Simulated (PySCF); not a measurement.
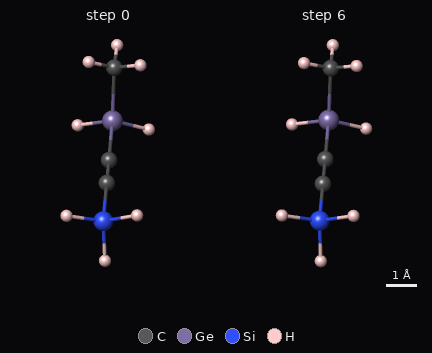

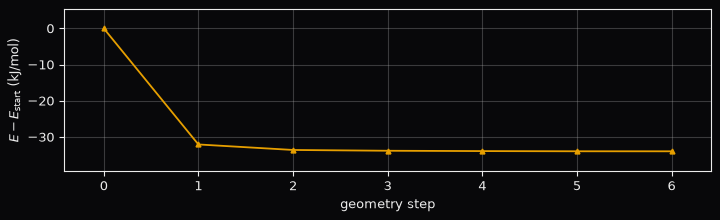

First and last geometry of a relaxation of C$_{3}$H$_{8}$GeSi, with the history of the run. The picture is a ball-and-stick view, seen from a free direction.

The start comes from GFN2-xTB. Its atoms were then displaced at random by about 0.01 Å.

Computed with PySCF, PBE0-D3(BJ)/def2-SVP geometry optimisation, gas phase. 

What do the curves and the structures tell?

It converged. The largest move after the best rigid fit is that of an H atom, 0.062 Å. By element the largest moves are H 0.062 Å, C 0.036 Å, Ge 0.028 Å, Si 0.026 Å. Among the contacts that change: C–C 1.161 → 1.224 Å, C–Si 1.886 → 1.832 Å, H–Si 1.453 → 1.492 Å, Ge–H 1.500 → 1.539 Å. Bond angles that change, for instance: H–Ge–H 106.6° → 109.6°, C–Si–H 107.4° → 109.6°, Ge–C–H 112.3° → 110.2°. The energy falls by 34.0 kJ/mol in 6 geometry steps. Cost: 52 s on 1 thread of Arm Neoverse V1, on a shared host.
